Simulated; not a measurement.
# Ge2H5F: molecular dynamics (part 1 of 3)

The run: molecular dynamics of Ge2H5F. Method and program: RKS B3LYP/def2-SVP.

It belongs to a series of runs on one base structure; here: dynamics from the highest image of the converged band.

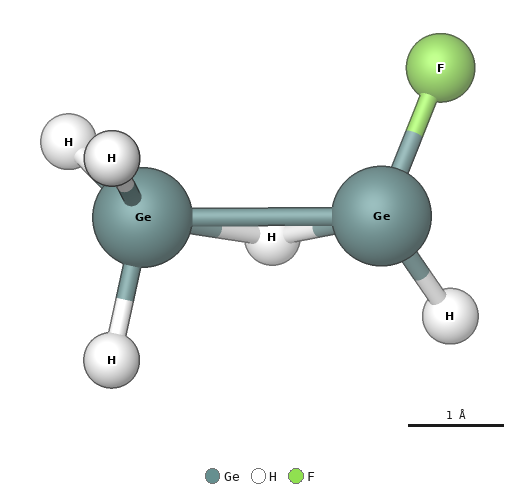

The input geometry (ball-and-stick view, seen at a tilt). Sticks mark near contacts. Bond lengths as drawn: F–Ge 1.77 Å, Ge–Ge 2.52 Å and Ge–H 1.54 to 1.95 Å.

### Input file
```yaml
crystal:
  periodic: [false, false, false]
  atoms:
    - { symbol: Ge, position_ang: [-0.344927, 0.165635, 0.234932] }
    - { symbol: Ge, position_ang: [1.176676, -0.047223, 2.227262] }
    - { symbol: H, position_ang: [0.233244, -0.541694, 3.353299] }
    - { symbol: H, position_ang: [2.363818, -1.026265, 2.149533] }
    - { symbol: H, position_ang: [1.606702, 1.407704, 2.476344] }
    - { symbol: H, position_ang: [1.403508, 0.137683, 0.2954] }
    - { symbol: H, position_ang: [0.033124, 1.178978, -0.889763] }
    - { symbol: F, position_ang: [-0.535946, -1.380916, -0.604507] }
basis:
  gaussian: { orbitals: def2-SVP }
hamiltonian:
  xc: b3lyp
md:
  timestep: 0.5
  n_steps: 200
  ensemble: nve
  temperature: 100.0
  initial_velocities: maxwell_boltzmann
  seed: 8446
```

Command:
```bash
dft run input.yaml --threads 2 --pin off --max-ram 3072MiB --backend cpu --events-out ev --progress --plain --runs-dir out
```

### What the program printed
```
Engine: dft, aarch64-unknown-linux-gnu
Functional definition: B3LYP
  parameter a0 = 0.2
  parameter ax = 0.72
  parameter ac = 0.81
  exchange = (1 - a0 - ax)*slater_x + ax*b88_x + a0*exact_x
  correlation = (1 - ac)*vwn_rpa_c + ac*lyp_c
1093 factors; integrals over basis functions are off by at most 4.4e-4 eV
mean field evaluation 1: about -115817.5962 eV, gradient 3.9e1 eV
mean field evaluation 2: about -115811.0449 eV, gradient 7.6e1 eV
mean field evaluation 4: about -115819.8477 eV, gradient 2.5e0 eV
mean field evaluation 8: about -115819.8640 eV, gradient 3.6e-2 eV
mean field -115819.86395630 eV, -4256.3014948705 hartree, gradient 1.6e-5 eV, S^2 0.000000; 0 other end points of the search recorded, 0 dependent functions left out
the calculation of the forces begins
reference -115819.86420860 eV, -4256.3015041423 hartree; 39, 39 occupied and 64, 64 virtual orbitals, 1093 factors
md step     0: t =     0.00 fs  T =   100.0 K  F+E_penalty+E_count = -115819.86395630 eV  E_kin = 0.077556 eV  conserved = -115819.78640030 eV  (25 SCF iters)
these checks for a lower state are left out or cut short: starts, cluster_reference, orbital_swaps, neighbouring_geometries, increment
1093 factors; integrals over basis functions are off by at most 4.4e-4 eV
mean field evaluation 16: about -115819.8574 eV, gradient 4.3e-1 eV
mean field -115819.86305538 eV, -4256.3014617624 hartree, gradient 1.5e-5 eV, S^2 0.000000; 0 other end points of the search recorded, 0 dependent functions left out
the calculation of the forces begins
reference -115819.86330773 eV, -4256.3014710362 hartree; 39, 39 occupied and 64, 64 virtual orbitals, 1093 factors
md step     1: t =     0.50 fs  T =    98.9 K  F+E_penalty+E_count = -115819.86305538 eV  E_kin = 0.076664 eV  conserved = -115819.78639097 eV  (23 SCF iters)
[... from here on the SCF iterations and repeated set-up lines of each step are left out, up to the last step ...]
md step     2: t =     1.00 fs  T =    95.6 K  F+E_penalty+E_count = -115819.86050968 eV  E_kin = 0.074139 eV  conserved = -115819.78637079 eV  (23 SCF iters)
md step     3: t =     1.50 fs  T =    90.6 K  F+E_penalty+E_count = -115819.85663150 eV  E_kin = 0.070289 eV  conserved = -115819.78634265 eV  (23 SCF iters)
md step     4: t =     2.00 fs  T =    84.5 K  F+E_penalty+E_count = -115819.85185937 eV  E_kin = 0.065548 eV  conserved = -115819.78631115 eV  (23 SCF iters)
md step     5: t =     2.50 fs  T =    77.9 K  F+E_penalty+E_count = -115819.84669092 eV  E_kin = 0.060411 eV  conserved = -115819.78628002 eV  (23 SCF iters)
md step     6: t =     3.00 fs  T =    71.4 K  F+E_penalty+E_count = -115819.84161744 eV  E_kin = 0.055364 eV  conserved = -115819.78625327 eV  (23 SCF iters)
md step     7: t =     3.50 fs  T =    65.5 K  F+E_penalty+E_count = -115819.83706257 eV  E_kin = 0.050829 eV  conserved = -115819.78623393 eV  (22 SCF iters)
md step     8: t =     4.00 fs  T =    60.7 K  F+E_penalty+E_count = -115819.83333423 eV  E_kin = 0.047110 eV  conserved = -115819.78622384 eV  (22 SCF iters)
md step     9: t =     4.50 fs  T =    57.2 K  F+E_penalty+E_count = -115819.83059331 eV  E_kin = 0.044370 eV  conserved = -115819.78622355 eV  (23 SCF iters)
md step    10: t =     5.00 fs  T =    54.9 K  F+E_penalty+E_count = -115819.82884188 eV  E_kin = 0.042609 eV  conserved = -115819.78623312 eV  (23 SCF iters)
md step    11: t =     5.50 fs  T =    53.7 K  F+E_penalty+E_count = -115819.82792863 eV  E_kin = 0.041678 eV  conserved = -115819.78625075 eV  (23 SCF iters)
md step    12: t =     6.00 fs  T =    53.3 K  F+E_penalty+E_count = -115819.82757536 eV  E_kin = 0.041302 eV  conserved = -115819.78627370 eV  (23 SCF iters)
md step    13: t =     6.50 fs  T =    53.0 K  F+E_penalty+E_count = -115819.82741926 eV  E_kin = 0.041121 eV  conserved = -115819.78629851 eV  (23 SCF iters)
md step    14: t =     7.00 fs  T =    52.5 K  F+E_penalty+E_count = -115819.82706862 eV  E_kin = 0.040747 eV  conserved = -115819.78632161 eV  (24 SCF iters)
md step    15: t =     7.50 fs  T =    51.4 K  F+E_penalty+E_count = -115819.82616486 eV  E_kin = 0.039826 eV  conserved = -115819.78633898 eV  (25 SCF iters)
md step    16: t =     8.00 fs  T =    49.1 K  F+E_penalty+E_count = -115819.82444545 eV  E_kin = 0.038099 eV  conserved = -115819.78634677 eV  (25 SCF iters)
md step    17: t =     8.50 fs  T =    45.7 K  F+E_penalty+E_count = -115819.82179879 eV  E_kin = 0.035456 eV  conserved = -115819.78634299 eV  (25 SCF iters)
md step    18: t =     9.00 fs  T =    41.2 K  F+E_penalty+E_count = -115819.81829769 eV  E_kin = 0.031971 eV  conserved = -115819.78632702 eV  (24 SCF iters)
md step    19: t =     9.50 fs  T =    36.0 K  F+E_penalty+E_count = -115819.81420616 eV  E_kin = 0.027906 eV  conserved = -115819.78630053 eV  (24 SCF iters)
md step    20: t =    10.00 fs  T =    30.5 K  F+E_penalty+E_count = -115819.80995183 eV  E_kin = 0.023684 eV  conserved = -115819.78626750 eV  (24 SCF iters)
md step    21: t =    10.50 fs  T =    25.6 K  F+E_penalty+E_count = -115819.80606414 eV  E_kin = 0.019831 eV  conserved = -115819.78623322 eV  (26 SCF iters)
md step    22: t =    11.00 fs  T =    21.8 K  F+E_penalty+E_count = -115819.80308817 eV  E_kin = 0.016884 eV  conserved = -115819.78620396 eV  (24 SCF iters)
md step    23: t =    11.50 fs  T =    19.7 K  F+E_penalty+E_count = -115819.80148745 eV  E_kin = 0.015302 eV  conserved = -115819.78618525 eV  (23 SCF iters)
md step    24: t =    12.00 fs  T =    19.8 K  F+E_penalty+E_count = -115819.80155761 eV  E_kin = 0.015377 eV  conserved = -115819.78618075 eV  (23 SCF iters)
md step    25: t =    12.50 fs  T =    22.1 K  F+E_penalty+E_count = -115819.80336965 eV  E_kin = 0.017178 eV  conserved = -115819.78619129 eV  (24 SCF iters)
md step    26: t =    13.00 fs  T =    26.5 K  F+E_penalty+E_count = -115819.80675672 eV  E_kin = 0.020542 eV  conserved = -115819.78621476 eV  (24 SCF iters)
md step    27: t =    13.50 fs  T =    32.4 K  F+E_penalty+E_count = -115819.81134694 eV  E_kin = 0.025101 eV  conserved = -115819.78624639 eV  (24 SCF iters)
md step    28: t =    14.00 fs  T =    39.1 K  F+E_penalty+E_count = -115819.81663549 eV  E_kin = 0.030355 eV  conserved = -115819.78628062 eV  (24 SCF iters)
md step    29: t =    14.50 fs  T =    46.1 K  F+E_penalty+E_count = -115819.82207629 eV  E_kin = 0.035765 eV  conserved = -115819.78631137 eV  (24 SCF iters)
md step    30: t =    15.00 fs  T =    52.7 K  F+E_penalty+E_count = -115819.82717649 eV  E_kin = 0.040843 eV  conserved = -115819.78633373 eV  (24 SCF iters)
md step    31: t =    15.50 fs  T =    58.3 K  F+E_penalty+E_count = -115819.83157353 eV  E_kin = 0.045229 eV  conserved = -115819.78634456 eV  (24 SCF iters)
md step    32: t =    16.00 fs  T =    62.8 K  F+E_penalty+E_count = -115819.83508400 eV  E_kin = 0.048741 eV  conserved = -115819.78634336 eV  (24 SCF iters)
md step    33: t =    16.50 fs  T =    66.3 K  F+E_penalty+E_count = -115819.83771764 eV  E_kin = 0.051386 eV  conserved = -115819.78633117 eV  (24 SCF iters)
md step    34: t =    17.00 fs  T =    68.8 K  F+E_penalty+E_count = -115819.83966121 eV  E_kin = 0.053351 eV  conserved = -115819.78631057 eV  (24 SCF iters)
md step    35: t =    17.50 fs  T =    70.9 K  F+E_penalty+E_count = -115819.84123780 eV  E_kin = 0.054953 eV  conserved = -115819.78628516 eV  (24 SCF iters)
md step    36: t =    18.00 fs  T =    73.0 K  F+E_penalty+E_count = -115819.84285025 eV  E_kin = 0.056592 eV  conserved = -115819.78625862 eV  (24 SCF iters)
md step    37: t =    18.50 fs  T =    75.7 K  F+E_penalty+E_count = -115819.84491966 eV  E_kin = 0.058685 eV  conserved = -115819.78623486 eV  (24 SCF iters)
md step    38: t =    19.00 fs  T =    79.4 K  F+E_penalty+E_count = -115819.84782496 eV  E_kin = 0.061608 eV  conserved = -115819.78621703 eV  (24 SCF iters)
md step    39: t =    19.50 fs  T =    84.6 K  F+E_penalty+E_count = -115819.85185213 eV  E_kin = 0.065645 eV  conserved = -115819.78620727 eV  (24 SCF iters)
md step    40: t =    20.00 fs  T =    91.5 K  F+E_penalty+E_count = -115819.85715759 eV  E_kin = 0.070951 eV  conserved = -115819.78620686 eV  (25 SCF iters)
md step    41: t =    20.50 fs  T =   100.0 K  F+E_penalty+E_count = -115819.86374859 eV  E_kin = 0.077533 eV  conserved = -115819.78621607 eV  (24 SCF iters)
md step    42: t =    21.00 fs  T =   109.9 K  F+E_penalty+E_count = -115819.87148173 eV  E_kin = 0.085248 eV  conserved = -115819.78623346 eV  (25 SCF iters)
md step    43: t =    21.50 fs  T =   121.0 K  F+E_penalty+E_count = -115819.88008226 eV  E_kin = 0.093826 eV  conserved = -115819.78625651 eV  (26 SCF iters)
md step    44: t =    22.00 fs  T =   132.7 K  F+E_penalty+E_count = -115819.88918159 eV  E_kin = 0.102899 eV  conserved = -115819.78628272 eV  (24 SCF iters)
md step    45: t =    22.50 fs  T =   144.5 K  F+E_penalty+E_count = -115819.89836709 eV  E_kin = 0.112059 eV  conserved = -115819.78630815 eV  (25 SCF iters)
md step    46: t =    23.00 fs  T =   155.9 K  F+E_penalty+E_count = -115819.90724418 eV  E_kin = 0.120916 eV  conserved = -115819.78632846 eV  (24 SCF iters)
md step    47: t =    23.50 fs  T =   166.5 K  F+E_penalty+E_count = -115819.91550116 eV  E_kin = 0.129161 eV  conserved = -115819.78634001 eV  (26 SCF iters)
md step    48: t =    24.00 fs  T =   176.2 K  F+E_penalty+E_count = -115819.92296691 eV  E_kin = 0.136627 eV  conserved = -115819.78633992 eV  (26 SCF iters)
md step    49: t =    24.50 fs  T =   184.8 K  F+E_penalty+E_count = -115819.92965378 eV  E_kin = 0.143327 eV  conserved = -115819.78632723 eV  (26 SCF iters)
md step    50: t =    25.00 fs  T =   192.7 K  F+E_penalty+E_count = -115819.93577433 eV  E_kin = 0.149471 eV  conserved = -115819.78630287 eV  (26 SCF iters)
md step    51: t =    25.50 fs  T =   200.4 K  F+E_penalty+E_count = -115819.94172694 eV  E_kin = 0.155457 eV  conserved = -115819.78626967 eV  (26 SCF iters)
md step    52: t =    26.00 fs  T =   208.6 K  F+E_penalty+E_count = -115819.94804921 eV  E_kin = 0.161817 eV  conserved = -115819.78623245 eV  (25 SCF iters)
md step    53: t =    26.50 fs  T =   218.1 K  F+E_penalty+E_count = -115819.95534325 eV  E_kin = 0.169147 eV  conserved = -115819.78619655 eV  (24 SCF iters)
md step    54: t =    27.00 fs  T =   229.5 K  F+E_penalty+E_count = -115819.96418807 eV  E_kin = 0.178020 eV  conserved = -115819.78616757 eV  (25 SCF iters)
md step    55: t =    27.50 fs  T =   243.6 K  F+E_penalty+E_count = -115819.97505372 eV  E_kin = 0.188904 eV  conserved = -115819.78614967 eV  (24 SCF iters)
md step    56: t =    28.00 fs  T =   260.6 K  F+E_penalty+E_count = -115819.98823761 eV  E_kin = 0.202093 eV  conserved = -115819.78614504 eV  (24 SCF iters)
md step    57: t =    28.50 fs  T =   280.7 K  F+E_penalty+E_count = -115820.00383401 eV  E_kin = 0.217682 eV  conserved = -115819.78615206 eV  (24 SCF iters)
md step    58: t =    29.00 fs  T =   303.8 K  F+E_penalty+E_count = -115820.02174910 eV  E_kin = 0.235580 eV  conserved = -115819.78616863 eV  (26 SCF iters)
md step    59: t =    29.50 fs  T =   329.5 K  F+E_penalty+E_count = -115820.04174567 eV  E_kin = 0.255557 eV  conserved = -115819.78618898 eV  (26 SCF iters)
md step    60: t =    30.00 fs  T =   357.6 K  F+E_penalty+E_count = -115820.06352037 eV  E_kin = 0.277312 eV  conserved = -115819.78620843 eV  (26 SCF iters)
md step    61: t =    30.50 fs  T =   387.5 K  F+E_penalty+E_count = -115820.08678311 eV  E_kin = 0.300561 eV  conserved = -115819.78622219 eV  (26 SCF iters)
md step    62: t =    31.00 fs  T =   419.2 K  F+E_penalty+E_count = -115820.11133159 eV  E_kin = 0.325104 eV  conserved = -115819.78622739 eV  (27 SCF iters)
md step    63: t =    31.50 fs  T =   452.4 K  F+E_penalty+E_count = -115820.13710194 eV  E_kin = 0.350879 eV  conserved = -115819.78622250 eV  (25 SCF iters)
md step    64: t =    32.00 fs  T =   487.4 K  F+E_penalty+E_count = -115820.16419262 eV  E_kin = 0.377984 eV  conserved = -115819.78620816 eV  (25 SCF iters)
md step    65: t =    32.50 fs  T =   524.4 K  F+E_penalty+E_count = -115820.19285669 eV  E_kin = 0.406670 eV  conserved = -115819.78618644 eV  (25 SCF iters)
md step    66: t =    33.00 fs  T =   563.9 K  F+E_penalty+E_count = -115820.22346866 eV  E_kin = 0.437308 eV  conserved = -115819.78616100 eV  (25 SCF iters)
md step    67: t =    33.50 fs  T =   606.4 K  F+E_penalty+E_count = -115820.25647062 eV  E_kin = 0.470334 eV  conserved = -115819.78613636 eV  (25 SCF iters)
md step    68: t =    34.00 fs  T =   652.7 K  F+E_penalty+E_count = -115820.29230629 eV  E_kin = 0.506190 eV  conserved = -115819.78611658 eV  (25 SCF iters)
md step    69: t =    34.50 fs  T =   703.0 K  F+E_penalty+E_count = -115820.33135365 eV  E_kin = 0.545248 eV  conserved = -115819.78610603 eV  (25 SCF iters)
md step    70: t =    35.00 fs  T =   757.8 K  F+E_penalty+E_count = -115820.37386063 eV  E_kin = 0.587752 eV  conserved = -115819.78610852 eV  (26 SCF iters)
md step    71: t =    35.50 fs  T =   817.2 K  F+E_penalty+E_count = -115820.41989248 eV  E_kin = 0.633766 eV  conserved = -115819.78612631 eV  (26 SCF iters)
md step    72: t =    36.00 fs  T =   880.8 K  F+E_penalty+E_count = -115820.46929775 eV  E_kin = 0.683138 eV  conserved = -115819.78615994 eV  (25 SCF iters)
md step    73: t =    36.50 fs  T =   948.3 K  F+E_penalty+E_count = -115820.52169708 eV  E_kin = 0.735489 eV  conserved = -115819.78620854 eV  (26 SCF iters)
md step    74: t =    37.00 fs  T =  1018.9 K  F+E_penalty+E_count = -115820.57649697 eV  E_kin = 0.790226 eV  conserved = -115819.78627062 eV  (26 SCF iters)
md step    75: t =    37.50 fs  T =  1091.6 K  F+E_penalty+E_count = -115820.63292322 eV  E_kin = 0.846581 eV  conserved = -115819.78634260 eV  (25 SCF iters)
md step    76: t =    38.00 fs  T =  1165.2 K  F+E_penalty+E_count = -115820.69007676 eV  E_kin = 0.903657 eV  conserved = -115819.78642005 eV  (25 SCF iters)
md step    77: t =    38.50 fs  T =  1238.5 K  F+E_penalty+E_count = -115820.74700402 eV  E_kin = 0.960507 eV  conserved = -115819.78649732 eV  (25 SCF iters)
md step    78: t =    39.00 fs  T =  1310.3 K  F+E_penalty+E_count = -115820.80277785 eV  E_kin = 1.016209 eV  conserved = -115819.78656910 eV  (25 SCF iters)
md step    79: t =    39.50 fs  T =  1379.6 K  F+E_penalty+E_count = -115820.85657491 eV  E_kin = 1.069944 eV  conserved = -115819.78663114 eV  (25 SCF iters)
md step    80: t =    40.00 fs  T =  1445.5 K  F+E_penalty+E_count = -115820.90773850 eV  E_kin = 1.121058 eV  conserved = -115819.78668083 eV  (24 SCF iters)
md step    81: t =    40.50 fs  T =  1507.4 K  F+E_penalty+E_count = -115820.95581954 eV  E_kin = 1.169102 eV  conserved = -115819.78671762 eV  (25 SCF iters)
md step    82: t =    41.00 fs  T =  1565.1 K  F+E_penalty+E_count = -115821.00058783 eV  E_kin = 1.213848 eV  conserved = -115819.78673998 eV  (25 SCF iters)
md step    83: t =    41.50 fs  T =  1618.5 K  F+E_penalty+E_count = -115821.04202037 eV  E_kin = 1.255268 eV  conserved = -115819.78675202 eV  (25 SCF iters)
md step    84: t =    42.00 fs  T =  1667.8 K  F+E_penalty+E_count = -115821.08024686 eV  E_kin = 1.293489 eV  conserved = -115819.78675820 eV  (27 SCF iters)
md step    85: t =    42.50 fs  T =  1713.2 K  F+E_penalty+E_count = -115821.11548073 eV  E_kin = 1.328718 eV  conserved = -115819.78676226 eV  (25 SCF iters)
md step    86: t =    43.00 fs  T =  1755.1 K  F+E_penalty+E_count = -115821.14794803 eV  E_kin = 1.361180 eV  conserved = -115819.78676849 eV  (25 SCF iters)
md step    87: t =    43.50 fs  T =  1793.6 K  F+E_penalty+E_count = -115821.17782058 eV  E_kin = 1.391041 eV  conserved = -115819.78677993 eV  (25 SCF iters)
md step    88: t =    44.00 fs  T =  1828.8 K  F+E_penalty+E_count = -115821.20516885 eV  E_kin = 1.418371 eV  conserved = -115819.78679744 eV  (25 SCF iters)
md step    89: t =    44.50 fs  T =  1860.8 K  F+E_penalty+E_count = -115821.22994456 eV  E_kin = 1.443125 eV  conserved = -115819.78681999 eV  (25 SCF iters)
md step    90: t =    45.00 fs  T =  1889.1 K  F+E_penalty+E_count = -115821.25199413 eV  E_kin = 1.465149 eV  conserved = -115819.78684529 eV  (25 SCF iters)
md step    91: t =    45.50 fs  T =  1913.7 K  F+E_penalty+E_count = -115821.27109368 eV  E_kin = 1.484224 eV  conserved = -115819.78687012 eV  (25 SCF iters)
md step    92: t =    46.00 fs  T =  1934.2 K  F+E_penalty+E_count = -115821.28699720 eV  E_kin = 1.500106 eV  conserved = -115819.78689141 eV  (25 SCF iters)
md step    93: t =    46.50 fs  T =  1950.3 K  F+E_penalty+E_count = -115821.29948605 eV  E_kin = 1.512580 eV  conserved = -115819.78690642 eV  (25 SCF iters)
md step    94: t =    47.00 fs  T =  1961.8 K  F+E_penalty+E_count = -115821.30840901 eV  E_kin = 1.521496 eV  conserved = -115819.78691345 eV  (24 SCF iters)
md step    95: t =    47.50 fs  T =  1968.6 K  F+E_penalty+E_count = -115821.31370629 eV  E_kin = 1.526793 eV  conserved = -115819.78691304 eV  (25 SCF iters)
md step    96: t =    48.00 fs  T =  1970.8 K  F+E_penalty+E_count = -115821.31541281 eV  E_kin = 1.528508 eV  conserved = -115819.78690470 eV  (25 SCF iters)
md step    97: t =    48.50 fs  T =  1968.6 K  F+E_penalty+E_count = -115821.31364949 eV  E_kin = 1.526758 eV  conserved = -115819.78689166 eV  (25 SCF iters)
md step    98: t =    49.00 fs  T =  1962.1 K  F+E_penalty+E_count = -115821.30858767 eV  E_kin = 1.521712 eV  conserved = -115819.78687549 eV  (25 SCF iters)
md step    99: t =    49.50 fs  T =  1951.6 K  F+E_penalty+E_count = -115821.30041908 eV  E_kin = 1.513561 eV  conserved = -115819.78685811 eV  (25 SCF iters)
md step   100: t =    50.00 fs  T =  1937.3 K  F+E_penalty+E_count = -115821.28932295 eV  E_kin = 1.502480 eV  conserved = -115819.78684251 eV  (25 SCF iters)
md step   101: t =    50.50 fs  T =  1919.4 K  F+E_penalty+E_count = -115821.27542805 eV  E_kin = 1.488598 eV  conserved = -115819.78682957 eV  (24 SCF iters)
md step   102: t =    51.00 fs  T =  1898.0 K  F+E_penalty+E_count = -115821.25879495 eV  E_kin = 1.471975 eV  conserved = -115819.78681948 eV  (25 SCF iters)
md step   103: t =    51.50 fs  T =  1873.0 K  F+E_penalty+E_count = -115821.23941413 eV  E_kin = 1.452601 eV  conserved = -115819.78681263 eV  (25 SCF iters)
md step   104: t =    52.00 fs  T =  1844.3 K  F+E_penalty+E_count = -115821.21720734 eV  E_kin = 1.430399 eV  conserved = -115819.78680810 eV  (25 SCF iters)
md step   105: t =    52.50 fs  T =  1811.9 K  F+E_penalty+E_count = -115821.19204688 eV  E_kin = 1.405244 eV  conserved = -115819.78680274 eV  (25 SCF iters)
md step   106: t =    53.00 fs  T =  1775.5 K  F+E_penalty+E_count = -115821.16379855 eV  E_kin = 1.377003 eV  conserved = -115819.78679578 eV  (26 SCF iters)
```

Time and hardware: the B3LYP/def2-SVP dynamics run behind this (8 atoms in its input) took 7.2 min on 2 threads of Arm Neoverse V2, with a peak memory of 0.24 GiB. The host was shared, and the program was a development build.
